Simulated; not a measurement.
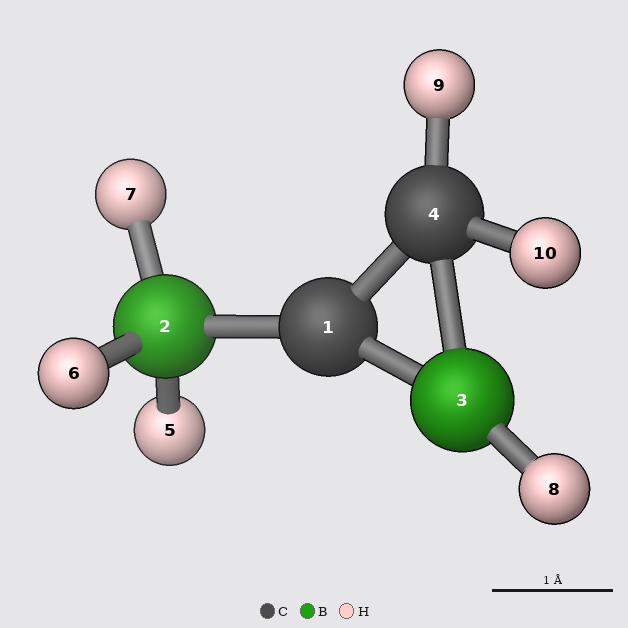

The atoms are numbered. The computed structure is the end point of a PBE0-D4/def2-TZVP optimisation. No frequency run is at hand to confirm it as a minimum.

Give the bond lengths.

```csv
bond,length (Å)
C1–B2,1.562
C1–B3,1.448
C1–C4,1.375
B2–H5,1.216
B2–H6,1.227
B2–H7,1.212
B3–C4,1.590
B3–H8,1.179
C4–H9,1.085
C4–H10,1.150
```

Timing: the PBE0-D4/def2-TZVP run behind this (10 atoms in its input) took 66 s (wall time) on 2 threads of Arm Neoverse V1. The host was shared with other jobs. The program was a development build.
